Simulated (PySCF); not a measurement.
```xyz
13

C    -1.8120   -0.5587    0.3890
N    -1.2809    0.5706   -0.3583
Ge    0.4127    1.1892   -0.1138
Ge    1.8972   -0.6989   -0.2383
Cl    3.8787   -0.1116   -0.6185
H    -2.6537   -0.9951   -0.1522
H    -2.1476   -0.2938    1.3974
H    -1.0311   -1.3160    0.4766
H    -1.9867    1.2869   -0.4705
H     0.6305    1.9832    1.1817
H     0.5684    2.2041   -1.2207
H     1.5492   -1.7132   -1.3225
H     1.9709   -1.5462    1.0324
```

Geometry: GFN2-xTB.

Theory: B3LYP/def2-SVPD, SCF density, gas phase (PySCF).

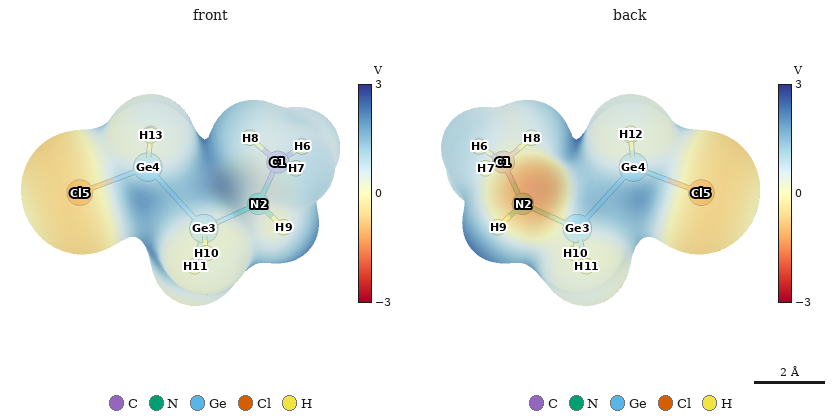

CH8ClGe2N (SMILES C[NH][GeH2][GeH2][Cl]). The electrostatic potential painted on the density surface at 0.004 e/bohr³, seen from the front and from behind; red is negative and blue positive.

Question: Where is the surface potential most negative and most positive?

Answer: The most negative region (about −1.3 V) lies over N2, the most positive (about +2.2 V) over Ge3, Ge4 and H9. N2 is a likely acceptor of a hydrogen bond.

Timing: the TDDFT B3LYP/def2-SVPD run behind this (13 atoms in its input) needed 2.4 min of wall time on one thread of Intel Xeon at 2.5 GHz, with a peak memory of 0.84 GiB. The host was shared, so the time is rough.
